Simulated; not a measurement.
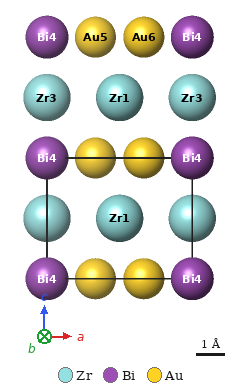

This is the input geometry for a relaxation of crystalline Zr3BiAu2 (built on the LaAl3Pd2 type). The picture is a spheres-only view of the cell of the calculation, repeated 1 × 1 × 2 with one cell outlined, seen along the b axis.

Case: LaAl3Pd2 type (P6/mmm, No. 191).

All numbers below come from an electronic-structure code, DFT PBE, scalar-relativistic, plane waves, PAW.

Input file:
```yaml
crystal:
  lattice:
    - [6.1993648688, 0.0, 0.0]
    - [-3.0996824344, 5.3688074637, 0.0]
    - [0.0, 0.0, 4.4644954258]
  atoms:
    - { symbol: Zr, position: [0.5, 0.0, 0.5] }
    - { symbol: Zr, position: [0.5, 0.5, 0.5] }
    - { symbol: Zr, position: [0.0, 0.5, 0.5] }
    - { symbol: Bi, position: [0.0, 0.0, 0.0] }
    - { symbol: Au, position: [0.3333333333, 0.6666666667, 0.0] }
    - { symbol: Au, position: [0.6666666667, 0.3333333333, 0.0] }
basis:
  ecutwfc: 420
kpoints:
  mp_grid: { grid: [6, 6, 8] }
hamiltonian:
  xc: pbe
scf:
  occupations: { method: gaussian, width: 0.1 }
output:
  forces: true
  stress: true
  eigenvalues: true
relax:
  adjacent_minimum: "off"
  f_tol: 0.01
  max_steps: 80
  cell: { stress_tol: 0.05 }
```

Launched with:
```bash
dft run input.yaml --threads 1 --pin off --max-ram 2560MiB --backend cpu --events-out ev --progress --plain --runs-dir out
```

Q: What does the optimiser find from here?

A: Over 2 accepted moves (3 points after the start) the energy falls by 1.2 meV per cell of the calculation. All forces vanish by symmetry, so only the cell relaxes. Pressure: 0.14 GPa at the start and 0.02 GPa at the end. At 1 point the geometry stayed and the basis and grid were re-selected for the new cell (energy shift of 0.1 meV per cell of the calculation at most each time). The atoms keep their places relative to the cell (all moves are under 0.005 Å). The volume changes by +0.4 %, with a = b 6.199 → 6.229 Å (+0.5 %), c 4.464 → 4.439 Å (−0.6 %). Near-neighbour distances that change, for instance: Bi4–Au5 3.579 → 3.596 Å, Zr1–Zr2 3.100 → 3.114 Å, Zr1–Au5 2.861 → 2.856 Å, Zr1–Bi4 3.820 → 3.824 Å. The space group stays P6/mmm (No. 191).

Step by step:

| step | E − E(0), meV/atom | pressure, GPa | volume, Å³/atom | note |
| --- | --- | --- | --- | --- |
| 0 | 0.00 | 0.14 | 24.765 |  |
| 1 | -0.13 | -0.11 | 24.867 |  |
| 2 | -0.19 | 0.02 | 24.858 |  |
| 3 | -0.21 | 0.02 | 24.858 | same geometry, new basis |

The structure at the end:

```xyz
6
Lattice="6.2290 0.0000 0.0000 -3.1145 5.3944 0.0000 0.0000 0.0000 4.4387" Properties=species:S:1:pos:R:3 pbc="T T T"
Zr    3.1145    0.0000    2.2193
Zr    1.5572    2.6972    2.2193
Zr    4.6717    2.6972    2.2193
Bi    6.2290    0.0000    0.0000
Au    0.0000    3.5963    0.0000
Au    3.1145    1.7981    0.0000
```

Run time: the PBE cell relaxation behind this (6 atoms in its input) took 74 s on one thread of Arm Neoverse V1, with a peak memory of 0.55 GiB. The host was shared, so the time is rough. The program was a development build.
